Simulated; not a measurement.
# LiCrCl4: one candidate structure

Aim: relax LiCrCl4 from this start, RbAlF4 type (P4/mmm, No. 123), and see where it ends.

Method: DFT PBE, scalar-relativistic, plane waves, PAW.

## (1) The system as given

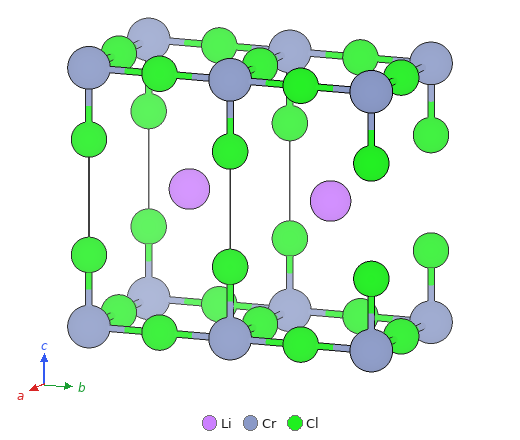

The starting structure, seen slightly off an axis (lithium purple, chromium light blue, chlorine green). 1×2×1 cells are drawn. Atoms on the faces are drawn again on the opposite ones.

Structure file:

```cif
data_structure
_symmetry_space_group_name_H-M 'P 1'
_symmetry_Int_Tables_number 1
_cell_length_a 4.0845
_cell_length_b 4.0845
_cell_length_c 7.0403
_cell_angle_alpha 90.000
_cell_angle_beta 90.000
_cell_angle_gamma 90.000
_cell_volume 117.46
loop_
_atom_site_label
_atom_site_type_symbol
_atom_site_fract_x
_atom_site_fract_y
_atom_site_fract_z
_atom_site_occupancy
Li1 Li 0.50000 0.50000 0.50000 1
Cr1 Cr 0.00000 0.00000 0.00000 1
Cl1 Cl 0.50000 0.00000 0.00000 1
Cl2 Cl 0.00000 0.50000 0.00000 1
Cl3 Cl 0.00000 0.00000 0.27700 1
Cl4 Cl 0.00000 0.00000 0.72300 1
```

## (2) A first look at the start

Contents of input.yaml:

```yaml
crystal:
  lattice:
    - [4.0845363039, 0.0, 0.0]
    - [0.0, 4.0845363039, 0.0]
    - [0.0, 0.0, 7.0402597676]
  atoms:
    - { symbol: Li, position: [0.5, 0.5, 0.5] }
    - { symbol: Cr, position: [0.0, 0.0, 0.0], spin: 3.0 }
    - { symbol: Cl, position: [0.5, 0.0, 0.0] }
    - { symbol: Cl, position: [0.0, 0.5, 0.0] }
    - { symbol: Cl, position: [0.0, 0.0, 0.277] }
    - { symbol: Cl, position: [0.0, 0.0, 0.723] }
basis:
  ecutwfc: 420
kpoints:
  mp_grid: { grid: [4, 4, 4] }
hamiltonian:
  xc: pbe
scf:
  occupations: { method: gaussian, width: 0.1 }
  lower_state_search: "off"
output:
  forces: true
  stress: true
  eigenvalues: true
  populations: true
magnetization:
  spin_polarized: true
```

The run is started by

```sh
dft run input.yaml --threads 1 --pin off --max-ram 2560MiB --backend cpu --events-out ev --progress --plain --runs-dir out
```

Output, shortened:

```text
Warning: RAYON_NUM_THREADS=1 ignored (pool sized by the plan → 1); use --threads N
[...]
Pseudopotentials: kind: paw
Pseudopotential: Li, paw, valence charge 3, recommended cutoff 420 eV (normal), Li.paw
Pseudopotential: Cr, paw, valence charge 14, recommended cutoff 420 eV (normal), Cr.paw
Pseudopotential: Cl, paw, valence charge 7, recommended cutoff 420 eV (normal), Cl.paw
Functional definition: PBE
[...]
Crystal: 6 atoms, lattice volume = 117.456 Å³
Basis set: ecut = 420 eV, 2327 PW (Γ), exchange–correlation on 60×60×96 points (8 copies of the dense FFT grid, shifted against one another)
Bands: 30, of which v1, the nominal top of the filled ones, is band 23 counted from 1 (22 counted from 0)
Symmetry: 16 space group operations
Space group: P4/mmm (ITA 123), of the structure as read, at distance tolerance 4.9e-5 Å
Magnetic group: BNS 123.339 (UNI 999), of the structure as read, at distance tolerance 4.9e-5 Å
k-points: 18 of 64
[...]
Starting moments: Σ|m| = 3 μB on 1 of 6 sites
[...]
SCF iter   1: F=—  HF=-7904.471092 eV  |F-HF|=—  |Δ(HF+E_count)|=         —  Δρ=7.28e-2 (↑6.98e-2 ↓7.28e-2)  dr2=3.54e1  dr2_m=1.82e-1  M=3.195 μB ∫|m|=3.248 μB  β_m=0.30  ethr=3.10e-3  ⟨swp⟩=7.4  Hψ=5114  notcnv=0  defer=1
[...]
spin=Collinear: Kerker preconditioning applied to the charge; magnetization (m = ρ↑ − ρ↓) channel mixes plain (no charge-response kernel on spin).
[...]
SCF converged after 13 iterations
Magnetization: 2.8750 μB (23.9375 up, 21.0625 down)
Absolute magnetization: 2.9554 μB (∫|ρ↑−ρ↓|, with the PAW one-centre terms)
Spin contamination: 0.0113 ħ² per cell (⟨S²⟩ above its minimum at these occupations)
Per-site moments (μB) at R_I (Å): [(0.024344614917691243, 1.3560242884843774), (1.9117737922250573, 0.8044376816953951), (0.06494061315595179, 0.8424356126793752), (0.06494061315595245, 0.8424356126793752), (0.04632614442530595, 0.8044376816953951), (0.04632614442530616, 0.8044376816953951)]
Free energy (F): -7900.965137 eV
[...]
E sigma→0 (E₀):  -7900.960891 eV
Entropy (-TS):   -0.008491 eV (-1.415 meV/atom)
Fermi energy:    6.280898 eV
[...]
--- Forces (eV/Å), atoms counted from 1 ---
  atom   1  Li     0.00000000    -0.00000000    -0.00000000
  atom   2  Cr    -0.00000000     0.00000000     0.00000000
  atom   3  Cl    -0.00000000    -0.00000000    -0.00000000
  atom   4  Cl    -0.00000000    -0.00000000     0.00000000
  atom   5  Cl    -0.00000000     0.00000000     9.11136018
  atom   6  Cl     0.00000000     0.00000000    -9.11136018
[...]
--- Stress (GPa, compression-positive) ---
       31.039232       0.000000      -0.000000
        0.000000      31.039232      -0.000000
       -0.000000      -0.000000      48.393895
  P = ⅓ Tr σ = 36.8241 GPa (368.241 kbar)
--- Band table (eV; the first three rows and the last of 36) ---
[...]
--- Löwdin populations: 6 sites ---
  site symbol       q [e]    m [muB]
     0     Li      2.2730     0.0458
     1     Cr     13.4844     2.2361
     2     Cl      7.1372     0.1375
     3     Cl      7.1372     0.1375
     4     Cl      7.3221     0.1088
     5     Cl      7.3221     0.1088
  spilling = 0.007203 (of n_electrons = 45.000000)
```

Wall time 10 s (1 thread of Arm Neoverse V2, shared host); peak memory 0.42 GiB.

By site:

```
atom  moment in the atom's sphere (μB)  Löwdin electrons
 Li1                              0.02              2.27
 Cr2                              1.91             13.48
 Cl3                              0.06              7.14
 Cl4                              0.06              7.14
 Cl5                              0.05              7.32
 Cl6                              0.05              7.32
```

The Löwdin counts miss 0.32 of the 45 electrons, which the atomic orbitals do not span, so they are no charges.

From the probe: pressure 36.8 GPa, largest force 9.11 eV/Å, gap on this mesh none (metal). With stress or forces this large, a rough relaxation on a coarse mesh goes ahead of the careful one.

## (3) A loose first relaxation

input.yaml: that of step 2 with these lines changed.

```diff
@@ -7,3 +7,3 @@
     - { symbol: Li, position: [0.5, 0.5, 0.5] }
-    - { symbol: Cr, position: [0.0, 0.0, 0.0], spin: 3.0 }
+    - { symbol: Cr, position: [0.0, 0.0, 0.0], spin: 2.1 }
     - { symbol: Cl, position: [0.5, 0.0, 0.0] }
@@ -28 +28,6 @@
   spin_polarized: true
+relax:
+  adjacent_minimum: "off"
+  f_tol: 0.04
+  max_steps: 70
+  cell: { stress_tol: 0.4 }
```

The run is started by

```sh
dft run input.yaml --threads 1 --pin off --max-ram 2560MiB --backend cpu --events-out ev --progress --plain --runs-dir out
```

Output:

```text
Warning: RAYON_NUM_THREADS=1 ignored (pool sized by the plan → 1); use --threads N
Engine: dft, aarch64-unknown-linux-gnu
[... 5 set-up lines as earlier in the session ...]
  parameter kappa = 0.804
  parameter beta = 0.06672455060314922
  exchange = pbe_x(kappa = kappa, mu = beta*pi^2/3)
  correlation = pbe_c(beta = beta)
Crystal: 6 atoms, lattice volume = 117.456 Å³
Basis set: ecut = 420 eV, 2327 PW (Γ), exchange–correlation on 60×60×96 points (8 copies of the dense FFT grid, shifted against one another)
Bands: 30, of which v1, the nominal top of the filled ones, is band 23 counted from 1 (22 counted from 0)
[... 2 set-up lines as earlier in the session ...]
Magnetic group: BNS 123.339 (UNI 999), of the structure as read, at distance tolerance 4.9e-5 Å
k-points: 18 of 64
Non-local potential: Li, projectors of the file, l = 0: 3, l = 1: 2, l = 2: 1
Non-local potential: Cr, projectors of the file, l = 0: 3, l = 1: 2, l = 2: 3, l = 3: 1
Non-local potential: Cl, projectors of the file, l = 0: 2, l = 1: 2, l = 2: 2
PAW form: soft (Blöchl's): semilocal exchange-correlation on the pseudo side does not see the compensation charge
PAW one-centre angular grid: Li, 110 points (default); XC on 64 Gauss nodes
PAW one-centre angular grid: Cr, 590 points (default); XC on 64 Gauss nodes
PAW one-centre angular grid: Cl, 110 points (default); XC on 64 Gauss nodes
Initial density: superposition of atomic densities (chi_scale 0.1, normalization cell, long waves kept (reshape's long-wave potential 0.06 eV rms))
Starting moments: Σ|m| = 2.1 μB on 1 of 6 sites
Initial wavefunctions: pseudopotential atomic-orbital guess
Functional: x = pbe(κ = 0.804, μ = 0.2195149727645171), c = pbe(β = 0.06672455060314922)
SCF iter   1: F=—  HF=-7904.508442 eV  |F-HF|=—  |Δ(HF+E_count)|=         —  Δρ=7.91e-2 (↑7.48e-2 ↓7.91e-2)  dr2=4.21e1  dr2_m=1.29e-1  M=2.857 μB ∫|m|=2.896 μB  β_m=1.00  ethr=3.10e-3  ⟨swp⟩=7.4  Hψ=5094  notcnv=0  defer=2
preconditioner: auto → Kerker (q_TF=auto, 2.325 Å⁻¹)  [metal: Δε(μ)=0.002 eV  Ē_g=10.426 eV  σ=0.100 eV  W_gap=0.01  n_scr=20 (ndim 8)  ℏωp=20.3 eV  f_vac=0.005  D(μ)=7.06/eV (n_scr^D=66)]
spin=Collinear: Kerker preconditioning applied to the charge; magnetization (m = ρ↑ − ρ↓) channel mixes plain (no charge-response kernel on spin).
SCF iter   2: F=—  HF=-7901.463903 eV  |F-HF|=—  |Δ(HF+E_count)|=    3.04e0  Δρ=2.94e-2 (↑2.38e-2 ↓2.94e-2)  dr2=2.60e0  dr2_m=1.54e-1  M=2.848 μB ∫|m|=2.904 μB  β_m=1.00  ethr=3.10e-3  ⟨swp⟩=3.7  Hψ=2681  notcnv=0  defer=65
preconditioner: auto → Resta (q_TF=auto, 2.325 Å⁻¹)  ε∞=4.3  [insulator: Δε(μ)=0.098 eV  Ē_g=11.122 eV  σ=0.100 eV  W_gap=0.51  n_scr=20 (ndim 8)  ℏωp=20.3 eV  f_vac=0.004  D(μ)=2.71/eV (n_scr^D=16)  ε∞_Penn≈4.3]
spin=Collinear: Resta preconditioning applied to the charge; magnetization (m = ρ↑ − ρ↓) channel mixes plain (no charge-response kernel on spin).
SCF iter   3: F=—  HF=-7901.027423 eV  |F-HF|=—  |Δ(HF+E_count)|=   4.36e-1  Δρ=1.42e-2 (↑1.15e-2 ↓1.42e-2)  dr2=9.37e-1  dr2_m=1.40e-2  M=2.875 μB ∫|m|=2.957 μB  β_m=1.00  ethr=3.10e-3  ⟨swp⟩=2.1  Hψ=2083  notcnv=0  defer=74
SCF iter   4: F=—  HF=-7900.916595 eV  |F-HF|=—  |Δ(HF+E_count)|=   1.11e-1  Δρ=8.38e-3 (↑8.38e-3 ↓4.30e-3)  dr2=2.11e-1  dr2_m=7.06e-3  M=2.875 μB ∫|m|=2.967 μB  β_m=0.30  ethr=2.08e-3  ⟨swp⟩=2.1  Hψ=2052  notcnv=0  defer=75
Mixer restart at iter 4: flushing history
spin-set hold released at iteration 4 (site moments contracting): the magnetisation degrees of freedom join the quasi-Newton model from the next iteration; the mixer history was flushed
SCF iter   5: F=—  HF=-7900.913308 eV  |F-HF|=—  |Δ(HF+E_count)|=   3.29e-3  Δρ=3.24e-3 (↑2.51e-3 ↓3.24e-3)  dr2=3.96e-2  dr2_m=1.47e-3  M=2.875 μB ∫|m|=2.962 μB  β_m=0.35  ethr=4.69e-4  ⟨swp⟩=2.2  Hψ=1700  notcnv=0  defer=78
SCF iter   6: F=—  HF=-7900.937119 eV  |F-HF|=—  |Δ(HF+E_count)|=   2.38e-2  Δρ=2.22e-3 (↑1.85e-3 ↓2.22e-3)  dr2=2.16e-2  dr2_m=8.77e-4  M=2.875 μB ∫|m|=2.961 μB  β_m=0.65  ethr=8.81e-5  ⟨swp⟩=1.5  Hψ=1128  notcnv=0  defer=78
SCF iter   7: F=—  HF=-7900.962318 eV  |F-HF|=—  |Δ(HF+E_count)|=   2.52e-2  Δρ=4.47e-4 (↑4.47e-4 ↓3.93e-4)  dr2=1.76e-3  dr2_m=2.56e-5  M=2.875 μB ∫|m|=2.959 μB  β_m=0.84  ethr=4.81e-5  ⟨swp⟩=2.1  Hψ=1617  notcnv=0  defer=78
SCF iter   8: F=—  HF=-7900.964315 eV  |F-HF|=—  |Δ(HF+E_count)|=   2.00e-3  Δρ=1.59e-4 (↑1.54e-4 ↓1.59e-4)  dr2=1.86e-4  dr2_m=4.38e-7  M=2.875 μB ∫|m|=2.958 μB  β_m=0.92  ethr=3.91e-6  ⟨swp⟩=2.0  Hψ=1528  notcnv=0  defer=78
SCF iter   9: F=—  HF=-7900.964475 eV  |F-HF|=—  |Δ(HF+E_count)|=   1.60e-4  Δρ=4.44e-5 (↑4.44e-5 ↓3.18e-5)  dr2=9.84e-6  dr2_m=1.84e-7  M=2.875 μB ∫|m|=2.958 μB  β_m=0.96  ethr=4.14e-7  ⟨swp⟩=2.0  Hψ=1456  notcnv=0  defer=78
SCF iter  10: F=—  HF=-7900.965136 eV  |F-HF|=—  |Δ(HF+E_count)|=   6.61e-4  Δρ=3.13e-5 (↑3.13e-5 ↓2.30e-5)  dr2=3.78e-6  dr2_m=3.62e-8  M=2.875 μB ∫|m|=2.958 μB  β_m=0.98  ethr=2.19e-8  ⟨swp⟩=2.1  Hψ=1862  notcnv=0  defer=78
iter 11 did not close the SCF: its close was put off until two iterations running show no level that it waits for move by more than its bar (scf_convergence_deferred on its scf_iter line)
SCF iter  11: F=-7900.965137 eV  HF=-7900.965137 eV  |F-HF|=8.75e-8  |Δ(HF+E_count)|=   9.35e-7  Δρ=3.69e-6 (↑3.69e-6 ↓3.36e-6)  dr2=7.84e-8  dr2_m=7.74e-10  M=2.875 μB ∫|m|=2.958 μB  β_m=0.98  ethr=2.22e-10  ⟨swp⟩=9.1  Hψ=5653  notcnv=0
iter 12 did not close the SCF: its close was put off until two iterations running show no level that it waits for move by more than its bar (scf_convergence_deferred on its scf_iter line)
SCF iter  12: F=-7900.965137 eV  HF=-7900.965137 eV  |F-HF|=1.76e-8  |Δ(HF+E_count)|=   1.13e-7  Δρ=3.50e-6 (↑3.50e-6 ↓2.00e-6)  dr2=3.66e-8  dr2_m=7.58e-10  M=2.875 μB ∫|m|=2.958 μB  β_m=0.99  ethr=1.74e-10  ⟨swp⟩=2.8  Hψ=3737  notcnv=0
SCF iter  13: F=-7900.965137 eV  HF=-7900.965137 eV  |F-HF|=2.38e-10  |Δ(HF+E_count)|=   7.83e-9  Δρ=7.65e-7 (↑7.65e-7 ↓5.04e-7)  dr2=2.72e-9  dr2_m=2.66e-11  M=2.875 μB ∫|m|=2.958 μB  ethr=8.14e-11  ⟨swp⟩=2.1  Hψ=3304  notcnv=0
SCF 1 converged in 13 iterations: F = -7900.965137 eV  dr2 = 2.72e-9
relax step   1: F+E_penalty+E_count = -7900.96513667 eV  Δ(F+E_penalty+E_count) = +0.000e0 eV  max|allowed force component| = 9.111e0 eV/Å  Δτ_max = 0.0000 Å  P = +36.824 GPa  Ω = 117.456 Å³  (13 SCF iters, dr2 threshold 1.00e-7 eV, accepted)
[... from here on, the SCF cycles and remarks between the steps are left out ...]
relax step   2: F+E_penalty+E_count = -7905.06885737 eV  Δ(F+E_penalty+E_count) = -4.104e0 eV  max|allowed force component| = 1.436e0 eV/Å  Δτ_max = 0.1955 Å  P = +13.620 GPa  Ω = 133.035 Å³  energy of the carried Pulay correction = -2.531e-3 eV  (10 SCF iters, dr2 threshold 6.00e-7 eV, accepted)
relax step   3: F+E_penalty+E_count = -7905.96487040 eV  Δ(F+E_penalty+E_count) = -8.960e-1 eV  max|allowed force component| = 6.575e-1 eV/Å  Δτ_max = 0.0225 Å  P = +5.085 GPa  Ω = 150.041 Å³  energy of the carried Pulay correction = -4.960e-3 eV  (10 SCF iters, dr2 threshold 6.00e-7 eV, accepted)
relax step   4: F+E_penalty+E_count = -7906.18793783 eV  Δ(F+E_penalty+E_count) = -2.231e-1 eV  max|allowed force component| = 6.203e-2 eV/Å  Δτ_max = 0.0279 Å  P = +0.993 GPa  Ω = 160.806 Å³  energy of the carried Pulay correction = -6.347e-3 eV  (9 SCF iters, dr2 threshold 6.00e-7 eV, accepted)
relax step   5: F+E_penalty+E_count = -7906.20129022 eV  Δ(F+E_penalty+E_count) = -1.335e-2 eV  max|allowed force component| = 4.757e-2 eV/Å  Δτ_max = 0.0147 Å  P = +0.074 GPa  Ω = 164.736 Å³  energy of the carried Pulay correction = -6.827e-3 eV  (6 SCF iters, dr2 threshold 6.00e-7 eV, accepted)
relax step   6: F+E_penalty+E_count = -7906.20192698 eV  Δ(F+E_penalty+E_count) = -6.368e-4 eV  max|allowed force component| = 3.844e-2 eV/Å  Δτ_max = 0.0010 Å  P = -0.028 GPa  Ω = 165.194 Å³  energy of the carried Pulay correction = -6.882e-3 eV  (6 SCF iters, dr2 threshold 1.41e-7 eV, accepted)
relax step   7: F+E_penalty+E_count = -7906.27192560 eV  Δ(F+E_penalty+E_count) = -7.000e-2 eV  max|allowed force component| = 3.781e-2 eV/Å  Δτ_max = 0.0000 Å  P = +0.681 GPa  Ω = 165.194 Å³  stress off target by 8.17e-1 GPa  SCF on the basis re-selected at this cell (its energy is not comparable with the rows above)  (7 SCF iters)
relax step   8: F+E_penalty+E_count = -7906.28085521 eV  Δ(F+E_penalty+E_count) = -8.930e-3 eV  max|allowed force component| = 4.463e-3 eV/Å  Δτ_max = 0.0118 Å  P = +0.131 GPa  Ω = 168.455 Å³  energy of the carried Pulay correction = -2.330e-4 eV  (6 SCF iters, dr2 threshold 6.00e-7 eV, accepted)
relax step   9: F+E_penalty+E_count = -7906.28105849 eV  Δ(F+E_penalty+E_count) = -2.033e-4 eV  max|allowed force component| = 4.472e-3 eV/Å  Δτ_max = 0.0000 Å  P = +0.130 GPa  Ω = 168.455 Å³  stress off target by 1.54e-1 GPa  SCF on the basis re-selected at this cell (its energy is not comparable with the rows above)  (6 SCF iters)
basis re-selected at this cell: Δ(F+E_penalty+E_count) = -2.033e-4 eV, ΔP = -0.001 GPa vs the last step (what re-selecting the basis moved, of the pressure what is left beyond the Pulay correction that the steps carried, after the strain that the cell walked since its last selection, with what the two solves' SCF thresholds leave and, on support functions, any second-order correction that the steps lacked; it is no measure of the basis error at this ecutwfc). This SCF's stress stands 1.54e-1 GPa from its target on what of the cell is left free (relax.cell.stress_tol is 4.00e-1 GPa) and its largest allowed force component is 4.47e-3 eV/Å (relax.f_tol is 4.00e-2 eV/Å): within both
SCF converged after 6 iterations
Magnetization: 3.0000 μB (24.0000 up, 21.0000 down)
Absolute magnetization: 3.2443 μB (∫|ρ↑−ρ↓|, with the PAW one-centre terms)
Spin contamination: 0.0353 ħ² per cell (⟨S²⟩ above its minimum at these occupations)
Per-site moments (μB) at R_I (Å): [(0.004437598150731653, 1.4991971467863305), (2.5827460657097596, 0.9597889602855063), (0.019835363589695107, 0.9597889602855063), (0.019835363589694066, 0.9597889602855063), (-0.0033032296774533287, 0.9678544531130814), (-0.0033032296774536964, 0.967854453113081)]
Free energy (F): -7906.281058 eV
Harris-Foulkes:  -7906.281058 eV  (|F-HF|=1.14e-8)
Internal energy: -7906.272779 eV  (E = F + TS)
E sigma→0 (E₀):  -7906.276919 eV
Entropy (-TS):   -0.008279 eV (-1.380 meV/atom)
Fermi energy:    1.709736 eV
--- Per-component energies (eV) ---
  E_band       = -595.834261
  E_kinetic    = 1003.877821
  E_local      = -4905.060796  (includes V_loc(G=0)·N_el)
  E_nonlocal   = 161.580737
  E_hartree    = 2030.110873
  E_xc         = -576.080526
  E_vxc        = -676.201012  (∫ρ·V_xc dr)
  E_paw        = -3854.369326  (= ΣΔE_a)
  E_vpaw       = -240.253339  (= ΣTr[D̂ρ^β])
  E_aug_tail   = 0.000746  (compensation charges beyond the density's cutoff)
  E_ewald      = -1766.332309
  E_smearing   = -0.008279  (= −TS)
  E_closure    = 0.000000  (closes the sum)
  Σ components = -7906.281058   (vs F -7906.281058, Δ=0.00e0)
--- Forces (eV/Å), atoms counted from 1 ---
  atom   1  Li     0.00000000    -0.00000000     0.00000000
  atom   2  Cr    -0.00000000     0.00000000     0.00000000
  atom   3  Cl    -0.00000000     0.00000000     0.00000000
  atom   4  Cl    -0.00000000     0.00000000     0.00000000
  atom   5  Cl     0.00000000    -0.00000000    -0.00447231
  atom   6  Cl     0.00000000     0.00000000     0.00447231
  max |Σ_I F_I| component: 1.73e-18 eV/Å
--- Stress (GPa, compression-positive) ---
        0.153505      -0.000000       0.000000
       -0.000000       0.153505       0.000000
        0.000000       0.000000       0.082784
  P = ⅓ Tr σ = 0.1299 GPa (1.299 kbar)
--- Band table (eV; the first three rows and the last of 36) ---
  k-point 0 ↑: bands = ["-71.1020", "-46.3265", "-42.4860", "-42.4860", "-42.3439", "-13.4403", "-12.4786", "-12.1662", "-11.9275", "-2.5332", "-2.5332", "-2.3969", "-1.4901", "-0.6974", "-0.6974", "-0.0713", "0.0316", "0.0316", "0.1781", "0.3068", "0.3068", "0.8242", "1.3452", "1.3452", "1.5100", "2.4442", "4.6716", "7.2389", "7.6583", "9.0167"]
[... 3 lines left out ...]
--- Relaxed structure (7 steps of the walk, 7 accepted, 2 SCFs on fresh bases) ---
  F+E_penalty+E_count = -7906.28105849 eV   max|allowed force component| = 4.472e-3 eV/Å   (the final SCF, on the basis selected at the relaxed cell)
  cell:  # Å, volume = 168.4554 Å³
    - [4.653522231687303, 7.328718749699599e-34, 7.823782507920781e-33]
    - [6.525571489458547e-34, 4.653522231687303, -1.3666052600039148e-33]
    - [1.3485364057488443e-32, -2.3555320149828327e-33, 7.778955382467393]
  atoms:
    - { symbol: Li, position: [0.5, 0.5, 0.5] }
    - { symbol: Cr, position: [-2.532900664197126e-32, -5.243175271996626e-35, 1.6426699518107582e-19] }
    - { symbol: Cl, position: [0.5, 3.5793573578150277e-34, 1.6426699518107586e-19] }
    - { symbol: Cl, position: [-9.265734915225245e-33, 0.5, 1.642669951810758e-19] }
    - { symbol: Cl, position: [2.499571322482973e-32, -2.347763728350714e-34, 0.30162325278493357] }
    - { symbol: Cl, position: [2.4656810126313894e-32, -3.290798531370248e-34, 0.6983767472150665] }
--- Löwdin populations: 6 sites ---
  site symbol       q [e]    m [muB]
     0     Li      2.1839     0.0120
     1     Cr     13.0318     2.8049
     2     Cl      7.3126     0.0505
     3     Cl      7.3126     0.0505
     4     Cl      7.4708     0.0088
     5     Cl      7.4708     0.0088
  spilling = 0.004833 (of n_electrons = 45.000000)
```

It took 77 s on 1 thread of Arm Neoverse V2, shared host; peak memory 0.49 GiB.

Step by step:

```csv
step,E - E(step 1) (eV/cell),largest force component (eV/Å),pressure (GPa),volume (Å³)
1,0.0000,9.1113,36.82,117.46
2,-4.1037,1.4360,13.62,133.04
3,-4.9997,0.6575,5.09,150.04
4,-5.2228,0.0620,0.99,160.81
5,-5.2362,0.0476,0.07,164.74
6,-5.2368,0.0384,-0.03,165.19
7,-5.3068,0.0378,0.68,165.19
8,-5.3157,0.0045,0.13,168.46
9,-5.3159,0.0045,0.13,168.46
```

Step 1 is the start. Steps 7, 9 each repeat the geometry before them on a plane-wave basis chosen anew, so the energy can jump there without any move.

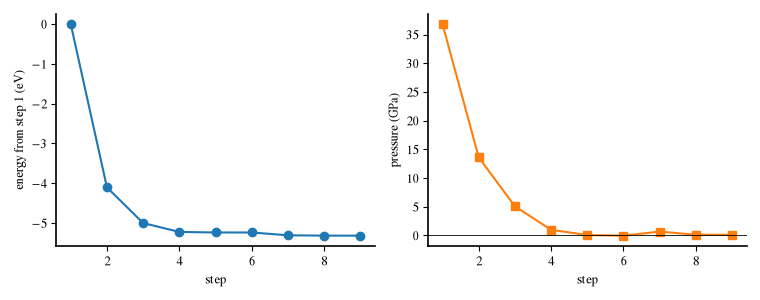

Energy and pressure along the relaxation.

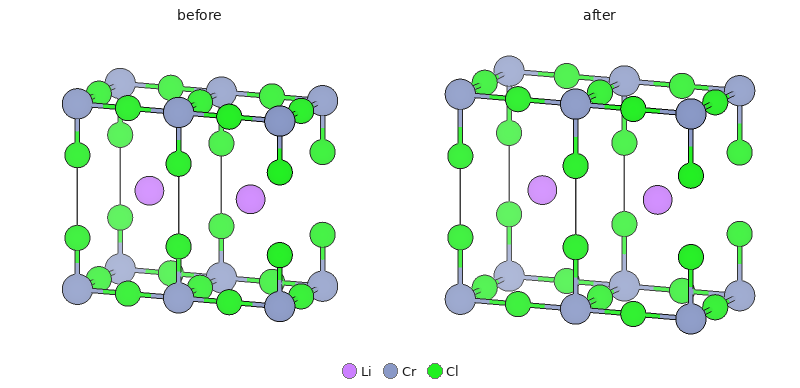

The structure before (left) and after (right) the relaxation, drawn at the same scale.

|  | before | after | change |
| --- | --- | --- | --- |
| a (Å) | 4.085 | 4.654 | +13.9 % |
| b (Å) | 4.085 | 4.654 | +13.9 % |
| c (Å) | 7.040 | 7.779 | +10.5 % |
| volume (Å³/atom) | 19.58 | 28.08 | +43.4 % |
| shortest distance (Å) | 1.950 | 2.327 | +19.3 % |
| space group (0.01 Å) | P4/mmm | P4/mmm | same |

The run keeps the 16 symmetry operations of the start, so it could not have lowered the symmetry.

Site by site:

```
atom  moment in the atom's sphere (μB)  Löwdin electrons
 Li1                              0.00              2.18
 Cr2                              2.58             13.03
 Cl3                              0.02              7.31
 Cl4                              0.02              7.31
 Cl5                              0.00              7.47
 Cl6                              0.00              7.47
```

The Löwdin counts miss 0.22 of the 45 electrons, which the atomic orbitals do not span, so they are no charges.

[end of part 1 of 2]
